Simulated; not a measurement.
# 2H-CrOSe monolayer: dipole of the cell against applied field, fitted and tested on a withheld row

System: 2H-CrOSe monolayer, 1 Se, 1 Cr and 1 O in the cell. Cell as run: a = 2.871, b = 2.871, c = 20.698 Å, angles 90.0, 90.0, 120.0°, 3 atoms. From the study “2H-CrOSe monolayer in a perpendicular field”.

Method: plane-wave DFT, PBEsol-D3(BJ), built-in PAW; response to a field along the normal, atoms held. There is no gap over 0.03 eV, with or without the field. The main runs have no spin polarisation; a magnetic state could lie lower and would change these results. Spin-orbit coupling is left out.

The table, with one value held back:

| applied field (V/Å) | dipole of the cell (e·Å) |
| --- | --- |
| -0.25 | -0.14833 |
| -0.03 | -0.10938 |
| 0 | -0.10406 |
| 0.03 | -0.09873 |
| 0.15 | ? |
| 0.25 | -0.05962 |

Choose a law, fit it, and give the withheld dipole of the cell (applied field = 0.15 V/Å).

**Law.** In a weak field the induced dipole is proportional to the field, so the points should lie on a straight line whose intercept is the permanent dipole. In symbols, p = c0 + c1 F, with dipole of the cell in e·Å.

**Fit.** Least squares on 5 rows: the means are 0 for F and -0.104024 for the value; the sums about the means are Sxx = 0.1268 and Sxy = 0.022497. So c1 = Sxy/Sxx = 0.177421 and c0 = -0.104024 − c1 × 0 = -0.104024.

| applied field (V/Å) | computed | fit | computed − fit |
| --- | --- | --- | --- |
| -0.25 | -0.14833 | -0.148379 | 0.000049 |
| -0.03 | -0.10938 | -0.109347 | -0.000033 |
| 0 | -0.10406 | -0.104024 | -0.000036 |
| 0.03 | -0.09873 | -0.098701 | -0.000029 |
| 0.25 | -0.05962 | -0.059669 | 0.000049 |

The slope, 0.177 e Å²/V, is the response of the cell; times 14.40 eV Å it is a polarisability volume α of 2.55 Å³. Over the cell's area of 7.14 Å², 4πα/A = 4.5 Å, which in a slab model is d (1 − 1/ε).

**Prediction.** At applied field = 0.15 V/Å the law predicts -0.077411 e·Å. The computed value is -0.07742 e·Å, 0.000009 below the prediction (under 0.1 % of it). The row lies between fitted rows, so this is an interpolation. The miss is smaller than the rms residual of the fit, 0.000040.

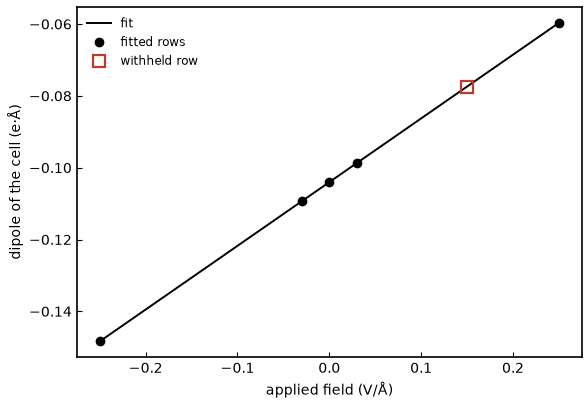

The rows, the fitted law and the withheld row.

Wall times in the study that this comes from, which may hold more runs than are used here (PBEsol-D3(BJ), CrSeO, 3 atoms, k-mesh 18×18×1, cutoff 420 eV), all on 2 threads of Arm Neoverse N1, shared host:

| run | runs | wall time |
| --- | --- | --- |
| SCF, bands and DOS | 2 | 43 to 46 s each |
| SCF and bands | 4 | 29 to 30 s each |

[Hosts, paths, dates, database ids (printed as entryN), source tags and the programs' standing remarks are cut or masked in the printed files.]

[Maps of the electrostatic potential energy from the program leave out the sawtooth potential of an applied field or a dipole correction, so their vacuum need not be flat; planar profiles and work functions include it.]
